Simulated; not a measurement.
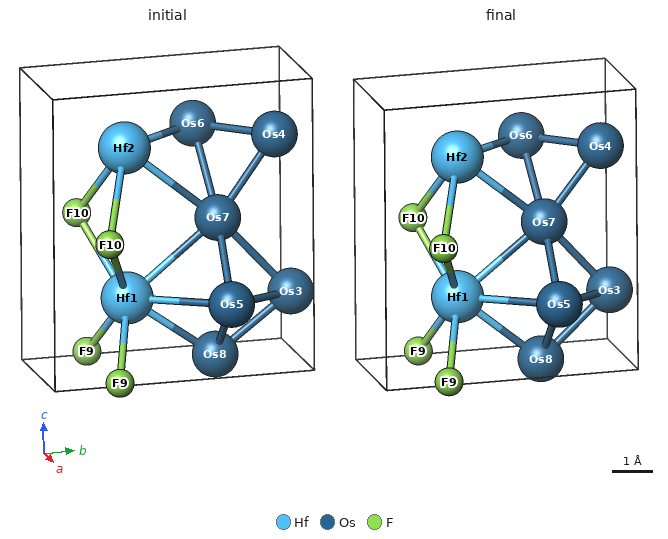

The structure of crystalline HfOs₃F (a generated structure, set up in P1) (coarse preliminary run) before (left) and after (right) a relaxation, at one scale.

A ball-and-stick model of the cell of the calculation, seen slightly off an axis.

Method: DFT PBE, scalar-relativistic, plane waves, PAW. (plane-wave cutoff 420 eV; k-point mesh 6 × 4 × 4; occupations gaussian; smearing width 0.2 eV; no spin polarisation; cell and atoms relaxed; force threshold 0.025 eV/Å; at most 60 steps)

### Summarise the run.

The run was cut off at its time limit before the relaxation converged, so the last structure is only a point on the way. The atom that moves furthest relative to the cell is Os3 (0.19 Å along [−1 −3 2]). By element the largest moves are Os 0.19 Å, F 0.10 Å, Hf 0.10 Å. The drawn cell changes as follows: a 3.669 → 3.552 Å (−3.2 %), b 6.852 → 6.663 Å (−2.8 %), c 7.582 → 7.287 Å (−3.9 %), α 88.8° → 88.9°, β 91.9° → 91.7°, γ 92.0° → 93.2°; the volume changes by −9.6 %. Near-neighbour distances that change, for instance: Os6–Os7 2.848 → 2.534 Å, Os3–Os5 2.736 → 2.430 Å, Hf2–Os8 3.140 → 2.880 Å, Hf2–Os6 3.020 → 2.774 Å. Among the angles between lasting bonds that change: Os7–Os3–Os8 83.7° → 89.8°, Hf1–Os3–Os8 146.8° → 140.9°, Os5–Os3–Os5 85.9° → 91.5°. The space group stays P1 (No. 1). Over 1 geometry step the energy falls by 125 meV per atom. The largest force component goes from 2.5 to 2.2 eV/Å. The pressure goes from −9.34 to 9.89 GPa.

The PBE cell relaxation behind this (10 atoms in its input) was stopped at its time limit after 6.6 min of wall time on one thread of Arm Neoverse V2, with a peak memory of 0.89 GiB. Launch command: `dft run input.yaml --threads 1 --pin off --max-ram 2560MiB --backend cpu --events-out ev --progress --plain --runs-dir out`. The host was shared, and the program was a development build.
